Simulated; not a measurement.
## BeCd (built on the sites of a database entry of BaZn), mode at q = (0, -0.5, -0.5) of 136.8i cm⁻¹, pattern of space group no. 51: energy from the parent against largest atomic shift, fitted and tested on a withheld row

System: BeCd (built on the sites of a database entry of BaZn), mode at q = (0, -0.5, -0.5) of 136.8i cm⁻¹, pattern of space group no. 51, 2 Be and 2 Cd in the cell. Cell as run: a = 3.061, b = 4.328, c = 4.328 Å, angles 90.0, 90.0, 90.0°, 4 atoms. From the study “BeCd (built on the sites of a database entry of BaZn): following an unstable mode”.

Method: DFT PBEsol, scalar-relativistic, plane waves, PseudoDojo norm-conserving pseudopotentials. Settings shared by all rows: cutoff 1387.78 eV, Methfessel-Paxton occupations, smearing width 0.2 eV. Each path keeps the symmetry of its pattern, so a lower phase may lie along a pattern not tried. The q mesh stands for a supercell only 6.1 Å across, so branches between the solved wavevectors are rough. The starting cell was built on a prototype and not taken from a measurement, so the phase need not exist.

The table, with one value held back:

```csv
largest atomic shift (Å),energy from the parent (meV/atom)
0,0.00
0.04,-0.52
0.08,-2.00
0.14,-5.44
0.22,?
0.32,-13.33
0.45,2.46
0.6,65.32
```

Fit the rows given and predict the energy from the parent at largest atomic shift = 0.22 Å.

**Law.** Measured from the parent, where it is zero, the energy is expanded in even powers of the amplitude, as for a mode whose two signs are alike. In symbols, E = c2 u² + c4 u⁴ + c6 u⁶, with energy from the parent in meV/atom.

**Fit.** Least squares on 6 rows gives c2 = -306.393, c4 = 1855.07 and c6 = -1388.89.

```
largest atomic shift (Å)  computed      fit  computed − fit
                    0.04     -0.52   -0.485          -0.035
                    0.08     -2.00   -1.885          -0.115
                    0.14     -5.44   -5.303          -0.137
                    0.32    -13.33  -13.414           0.084
                    0.45      2.46    2.492          -0.032
                     0.6     65.32   65.316           0.004
```

The quadratic term is negative, so the parent is unstable along this mode; the fit's minimum lies at u = 0.303 Å, 13.6 meV/atom down.

**Prediction.** At largest atomic shift = 0.22 Å the law predicts -10.641 meV/atom. The computed value is -10.59 meV/atom, 0.051 above the prediction. The row lies between fitted rows, so this is an interpolation. The miss is smaller than the rms residual of the fit, 0.083.

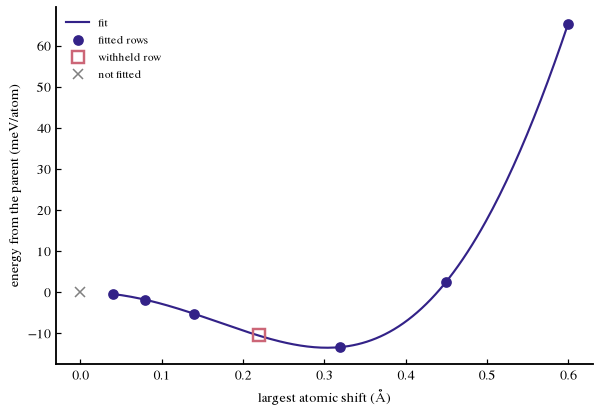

The rows, the fitted law and the withheld row.

Wall times in the study that this comes from, which may hold more runs than are used here (PBEsol, BeCd, cutoff 1387.8 eV), all on 4 threads of Arm Neoverse N1, shared host:

| run | atoms | k-mesh | q-mesh | runs | wall time |
| --- | --- | --- | --- | --- | --- |
| SCF | 2 | 6×6×6 | – | 1 | 1.4 s |
| cell relaxation | 2 | 14×14×14 | – | 1 | 33 s |
| cell relaxation | 2 | 16×16×16 | – | 1 | 40 s |
| DFPT phonons | 2 | 16×16×16 | – | 1 | 1.9 min |
| DFPT phonons | 2 | 16×16×16 | 2×2×2 | 1 | 7 min |
| SCF | 4 | 14×10×10 | – | 8 | 28 to 77 s each |

[Logs are printed without paths, hosts, clocks, repeated set-up lines and the standing remarks that a program may print on its own settings, such as how far it seeks lower states.]

[Hosts, paths, dates, database ids (printed as entryN), source tags and the programs' standing remarks are cut or masked in the printed files.]
